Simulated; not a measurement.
# Run report: SiH3, geometry relaxation

The run: geometry relaxation of SiH3, multiplicity 2. Method and program: B3LYP/def2-SVP, UKS.

Figures and captions count atoms from 1; the log counts them from 0 in places.

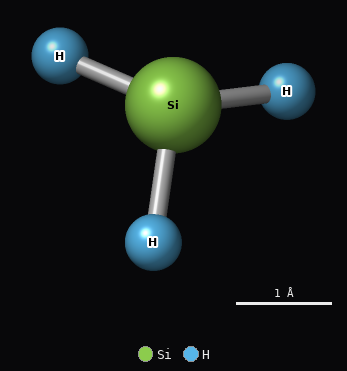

The starting structure (ball-and-stick view, seen at an oblique angle).

Summary:

```tsv
quantity	value
outcome	converged
total energy	−291.158552 hartree
basis functions	33
largest force	0.009 eV/Å
⟨S²⟩	0.751
SCF solution under orbital rotations	stable
dipole moment	0.07 D
hardware	1 thread of Arm Neoverse V1, 24 GiB of memory available, shared host
wall time	2.6 s
peak memory	0.089 GiB
```

Input file:
```yaml
crystal:
  periodic: [false, false, false]
  atoms:
    - {symbol: Si, position_ang: [0.713800, -1.182700, 0.276900]}
    - {symbol: H, position_ang: [1.729100, -1.982100, -0.456700]}
    - {symbol: H, position_ang: [-0.427200, -2.061300, 0.643600]}
    - {symbol: H, position_ang: [1.330300, -0.652900, 1.525000]}
basis:
  gaussian:
    orbitals: def2-SVP
magnetization:
  spin_polarized: true
  initial_magnetization: 1
hamiltonian:
  xc: {name: B3LYP}
relax: {}
```

Launched with:
```bash
dft run run.yaml --threads 1 --pin off --max-ram 3480MiB --events-out events.jsonl --progress --plain --runs-dir runs
```

The program's output:
```
The last accepted step is kept in runs//last_step.txt (removed where the run ends without a failure and the disk answers)
Functional definition: B3LYP
  name "B3LYP"
  parameter a0 = 0.2
  parameter ax = 0.72
  parameter ac = 0.81
  exchange = (1 - a0 - ax)*slater_x + ax*b88_x + a0*exact_x
  correlation = (1 - ac)*vwn_rpa_c + ac*lyp_c
338 factors; integrals over basis functions are off by at most 1.2e-4 eV
mean field evaluation 1: about -7922.4693 eV, gradient 6.2e0 eV
mean field evaluation 2: about -7922.7677 eV, gradient 2.3e0 eV
mean field evaluation 4: about -7922.8155 eV, gradient 6.2e-2 eV
mean field evaluation 8: about -7922.8153 eV, gradient 8.0e-4 eV
mean field -7922.81531526 eV, -291.1580925586 hartree, gradient 2.0e-5 eV, S^2 0.751352; 0 other end points of the search recorded, 0 dependent functions left out
the calculation of the forces begins
reference -7922.81549769 eV, -291.1580992631 hartree; 9, 8 occupied and 24, 25 virtual orbitals, 338 factors
relax step   1: F+E_penalty+E_count = -7922.81531526 eV  Δ(F+E_penalty+E_count) = +0.000e0 eV  max|allowed force component| = 2.046e-1 eV/Å  Δτ_max = 0.0000 Å  (20 SCF iters, accepted)
these checks for a lower state are left out or cut short: starts, cluster_reference, orbital_swaps, neighbouring_geometries, increment
338 factors; integrals over basis functions are off by at most 1.2e-4 eV
mean field evaluation 16: about -7922.8265 eV, gradient 1.8e-5 eV
mean field -7922.82646766 eV, -291.1585024017 hartree, gradient 1.8e-5 eV, S^2 0.751554; 0 other end points of the search recorded, 0 dependent functions left out
the calculation of the forces begins
reference -7922.82664916 eV, -291.1585090720 hartree; 9, 8 occupied and 24, 25 virtual orbitals, 338 factors
relax step   2: F+E_penalty+E_count = -7922.82646766 eV  Δ(F+E_penalty+E_count) = -1.115e-2 eV  max|allowed force component| = 6.031e-2 eV/Å  Δτ_max = 0.0522 Å  (21 SCF iters, accepted)
these checks for a lower state are left out or cut short: starts, cluster_reference, orbital_swaps, neighbouring_geometries, increment
338 factors; integrals over basis functions are off by at most 1.2e-4 eV
mean field -7922.82764906 eV, -291.1585458174 hartree, gradient 8.5e-6 eV, S^2 0.751496; 0 other end points of the search recorded, 0 dependent functions left out
the calculation of the forces begins
reference -7922.82783079 eV, -291.1585524961 hartree; 9, 8 occupied and 24, 25 virtual orbitals, 338 factors
relax step   3: F+E_penalty+E_count = -7922.82764906 eV  Δ(F+E_penalty+E_count) = -1.181e-3 eV  max|allowed force component| = 7.486e-3 eV/Å  Δτ_max = 0.0123 Å  (21 SCF iters, accepted)
338 factors; integrals over basis functions are off by at most 1.2e-4 eV
mean field evaluation 32: about -7922.8276 eV, gradient 9.8e-4 eV
```

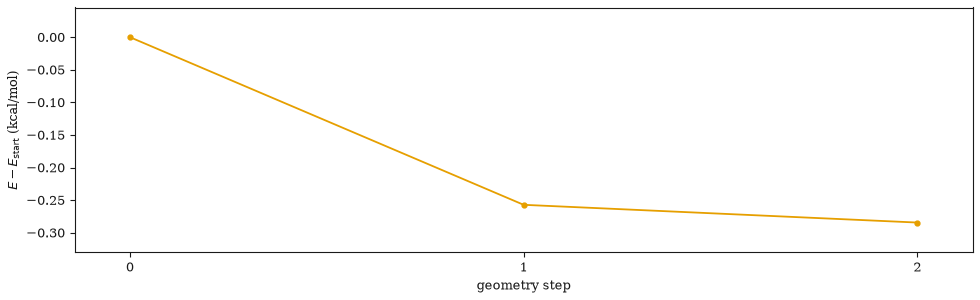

Progress of the relaxation, step by step (the first geometry is step 0 here and step 1 in the log).

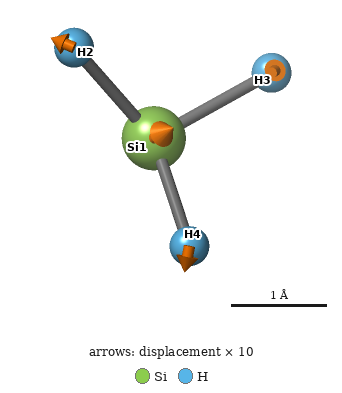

The starting structure with the displacements as orange arrows, magnified 10 times (ball-and-stick view, seen at a tilt). The two geometries are laid on each other by the best rigid fit. After 2 geometry steps the energy has fallen by 0.28 kcal/mol. Largest force component: 0.2 eV/Å at the start, 0.0075 eV/Å at the end. The largest move after the best rigid fit is that of Si1, 0.040 Å. Largest moves by element: Si 0.040 Å, H 0.029 Å. Among the contacts that change: Si1–H2 1.486 → 1.493 Å. (Atoms are counted from 1 in the order of the input.)

```
mean field -7922.82764906 eV, -291.1585458174 hartree, gradient 8.5e-6 eV, S^2 0.751496; 1 other end points of the search recorded, 0 dependent functions left out
the calculation of the forces begins
reference -7922.82783079 eV, -291.1585524961 hartree; 9, 8 occupied and 24, 25 virtual orbitals, 338 factors
Total energy: -7922.82783079 eV, -291.1585524961 hartree
Atom 0 at     0.727120    -1.211183     0.301418 Å, force     0.002863     0.004845     0.006509 eV/Å
Atom 1 at     1.738353    -1.980470    -0.482388 Å, force    -0.000368    -0.000353     0.000852 eV/Å
Atom 2 at    -0.453758    -2.061213     0.635742 Å, force     0.001163    -0.000134     0.000125 eV/Å
Atom 3 at     1.334285    -0.626133     1.534028 Å, force    -0.003658    -0.004359    -0.007486 eV/Å
Dipole moment:    -0.004611     0.010678    -0.008278 e Å
```

Trajectory as extended XYZ (Å, eV, eV/Å), 3 frames, from step=1 to step=3:
```
4
Properties=species:S:1:pos:R:3:forces:R:3 step=1 energy=-7922.81531
Si    0.7138   -1.1827    0.2769    0.0898  -0.1151   0.1743
H     1.7291   -1.9821   -0.4567    0.0948  -0.0183  -0.1865
H    -0.4272   -2.0613    0.6436   -0.2046  -0.0289  -0.0354
H     1.3303   -0.6529    1.5250    0.0200   0.1623   0.0476
4
Properties=species:S:1:pos:R:3:forces:R:3 step=2 energy=-7922.82647
Si    0.7311   -1.2203    0.3086   -0.0150   0.0549  -0.0251
H     1.7407   -1.9798   -0.4900   -0.0235   0.0010   0.0523
H    -0.4614   -2.0610    0.6331    0.0567   0.0044   0.0120
H     1.3356   -0.6179    1.5370   -0.0182  -0.0603  -0.0392
4
Properties=species:S:1:pos:R:3:forces:R:3 step=3 energy=-7922.82765
Si    0.7271   -1.2112    0.3014    0.0029   0.0048   0.0065
H     1.7384   -1.9805   -0.4824   -0.0004  -0.0004   0.0009
H    -0.4538   -2.0612    0.6357    0.0012  -0.0001   0.0001
H     1.3343   -0.6261    1.5340   -0.0037  -0.0044  -0.0075
```

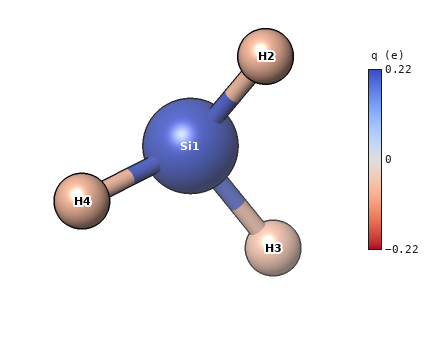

Mulliken charges, as the colour of each atom (ball-and-stick view, seen at a tilt; atoms are numbered from 1 in the order of the input). By element: Si +0.21 and H −0.07 e.
